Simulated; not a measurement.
C2H6N: several calculations on one system

Part 1: Relaxation

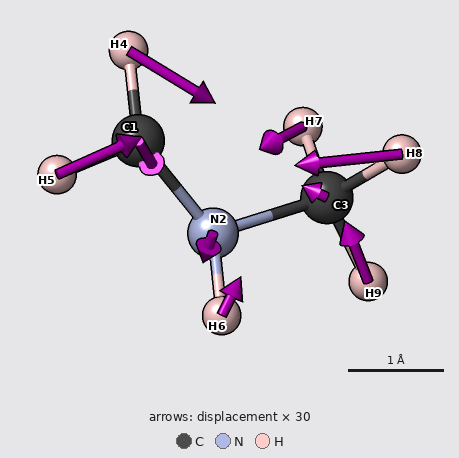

This is a relaxation of C₂H₆N (multiplicity 2). The starting structure is drawn; purple arrows show the displacements, magnified 30 times. The two geometries are superimposed by the best rigid fit.

A ball-and-stick model, seen at a tilt.

Level of theory: UKS PBE0-D4/def2-TZVP. Settings: force threshold 0.005 eV/Å; at most 200 steps.

Which element moves most?

Hydrogen: up to 0.039 Å, against 0.026 Å for carbon.

What did the optimiser do to the structure, and how much energy did it gain?

Over 4 accepted moves (5 points after the start) the energy falls by 0.94 kcal/mol. The largest force component goes from 0.55 to 0.0013 eV/Å. The line search rejected the trial step at point 4 of the run, counted from 0. H8 moves most after the best rigid fit: 0.039 Å. By element the largest moves are H 0.039 Å, C 0.026 Å, N 0.014 Å. Some distances before and after: C3–H8 1.119 → 1.099 Å, C1–H4 1.102 → 1.083 Å, C3–H7 1.111 → 1.093 Å, N2–H6 1.023 → 1.008 Å. The run took of the order of 40 core-seconds on a shared host.

Part 2: Relaxation

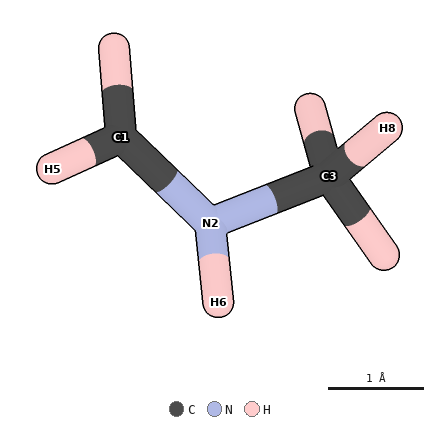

This is the input geometry for a constrained relaxation of C2H6N (multiplicity 2). The picture is a stick view, seen from a free direction.

These are results of UKS PBE0-D4/def2-TZVP, not measurements.

Input file:
```yaml
crystal:
  periodic: [false, false, false]
  atoms:
    - {symbol: C, position_ang: [-0.510309, 0.689338, -1.044576]}
    - {symbol: N, position_ang: [-0.213680, 0.467305, 0.281679]}
    - {symbol: C, position_ang: [0.481559, -0.739842, 0.647332]}
    - {symbol: H, position_ang: [-0.776878, -0.178325, -1.634831]}
    - {symbol: H, position_ang: [-0.863909, 1.475730, -1.252721]}
    - {symbol: H, position_ang: [0.088962, 1.285214, 0.786728]}
    - {symbol: H, position_ang: [-0.076551, -1.602967, 0.275704]}
    - {symbol: H, position_ang: [1.499207, -0.794235, 0.235268]}
    - {symbol: H, position_ang: [0.537554, -0.820999, 1.733967]}
basis:
  gaussian: {orbitals: def2-TZVP}
magnetization: {spin_polarized: true, initial_magnetization: 1}
hamiltonian: {xc: pbe0, dispersion: d4}
relax: {f_tol: 0.005, max_steps: 200, constraints: [{distance: [0, 4]}]}
```

Where does the constrained relaxation end?

Answer. After 6 geometry steps the energy has fallen by 0.76 kJ/mol. The largest force component goes from 0.25 to 0.0017 eV/Å. The atom that moves furthest after the best rigid fit is C1 (0.038 Å). Largest moves by element: C 0.038 Å, H 0.029 Å, N 0.006 Å. Bond angles that change, for instance: H4–C1–H5 119.0° → 121.4°.

Final geometry:

```xyz
9

C    -0.5465    0.6888   -1.0325
N    -0.2173    0.4648    0.2851
C     0.4806   -0.7401    0.6464
H    -0.7484   -0.1852   -1.6351
H    -0.8450    1.4907   -1.2663
H     0.0805    1.2831    0.7922
H    -0.0828   -1.6047    0.2860
H     1.4928   -0.7979    0.2205
H     0.5522   -0.8181    1.7323
```

Part 3: Scan

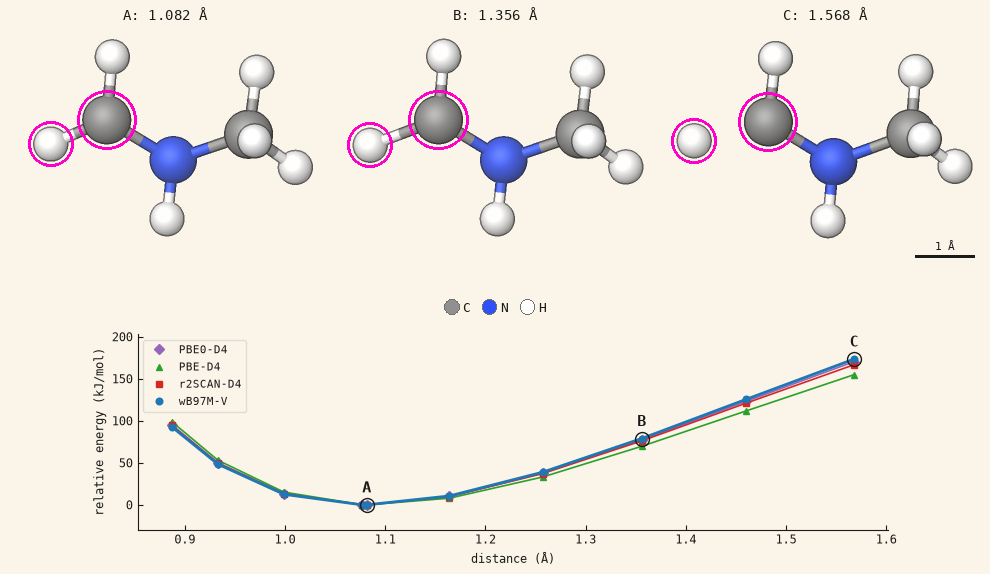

Energy scan for C$_{2}$H$_{6}$N (multiplicity 2), in which one C–H bond length is varied, with all other coordinates relaxed. The lettered frames are marked on the plot, at the values of wB97M-V. A ball-and-stick model, seen face on, with a slight tilt. The ringed atoms are those of the scanned coordinate.

Computed with an electronic-structure code: wB97M-V, r2SCAN-D4, PBE-D4, PBE0-D4, basis def2-TZVPP, on geometries relaxed under the constraint at PBE0-D4/def2-TZVP. Energies are counted from the PBE0-D4/def2-TZVP minimum geometry at the same level.

Q: Describe the profile.

A: With wB97M-V: of the computed points the lowest is at the distance 1.077 Å, 0.0 kJ/mol. At the ends of the scan the energy is 92.8 kJ/mol (0.887 Å) and 173.5 kJ/mol (1.568 Å). The curvature at the lowest point is about 36 eV/Å² (5.8 mdyn/Å). The well is steeper on the short side, as for any bond. At 1.568 Å the levels give PBE-D4 154.9 kJ/mol, r2SCAN-D4 166.8 kJ/mol, PBE0-D4 170.4 kJ/mol, wB97M-V 173.5 kJ/mol.
